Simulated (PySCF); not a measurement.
```yaml
atoms:
  - { symbol: O, position_ang: [3.0576, -1.4658, -0.0733] }
  - { symbol: C, position_ang: [2.9736, -0.4851, 0.5953] }
  - { symbol: O, position_ang: [1.9453, 0.3627, 0.6470] }
  - { symbol: C, position_ang: [0.8023, 0.0294, -0.1157] }
  - { symbol: C, position_ang: [0.0333, 1.3199, -0.4119] }
  - { symbol: O, position_ang: [-1.1070, 1.0848, -1.1849] }
  - { symbol: C, position_ang: [-2.1727, 0.4613, -0.4614] }
  - { symbol: Si, position_ang: [-1.5154, -1.1913, 0.2447] }
  - { symbol: Cl, position_ang: [-2.3265, -1.7249, 1.9785] }
  - { symbol: O, position_ang: [0.0333, -0.8544, 0.6235] }
  - { symbol: H, position_ang: [3.7584, -0.1100, 1.2718] }
  - { symbol: H, position_ang: [1.1159, -0.4572, -1.0517] }
  - { symbol: H, position_ang: [-0.2240, 1.7881, 0.5487] }
  - { symbol: H, position_ang: [0.6710, 1.9934, -0.9877] }
  - { symbol: H, position_ang: [-2.9742, 0.3545, -1.1908] }
  - { symbol: H, position_ang: [-2.5236, 1.1508, 0.3205] }
  - { symbol: H, position_ang: [-1.5542, -2.2442, -0.7625] }
```

Geometry: GFN2-xTB.

These are results of PBE0/pcSseg-1, SCF density, gas phase, non-relativistic in PySCF, not measurements.

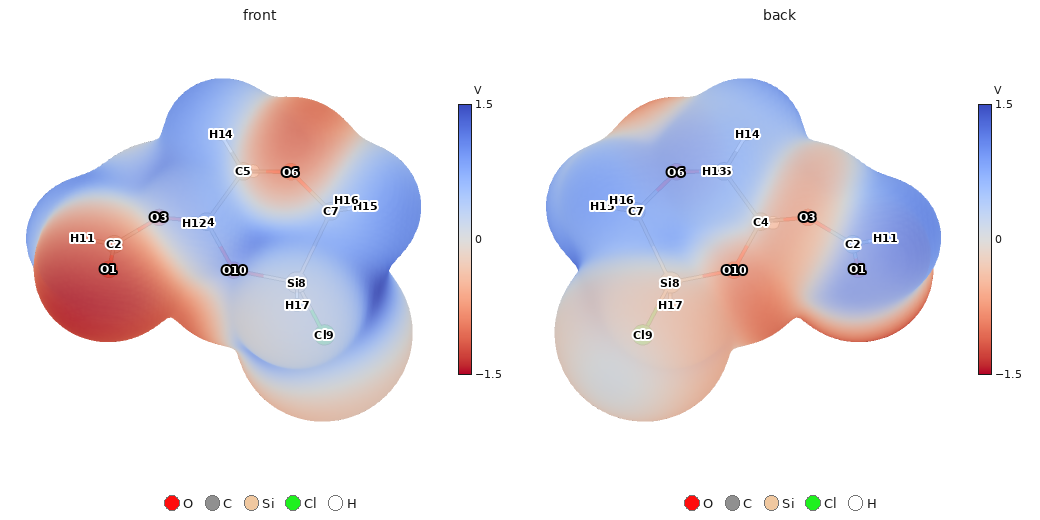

C$_{4}$H$_{7}$ClO$_{4}$Si. The electrostatic potential painted on the density surface at 0.001 e/bohr³, seen from the front and from behind; red is negative and blue positive.

### Where is the surface potential most negative and most positive?

The most negative region (about −1.4 V) lies over O1, the most positive (about +1.3 V) over Si8. O1 is a likely acceptor of a hydrogen bond.

The PBE0/pcSseg-1 NMR shielding run behind this (17 atoms in its input) took 50 s of wall time on one thread of Intel Xeon 6975P-C, with a peak memory of 0.93 GiB. The host was shared, so the time is rough.
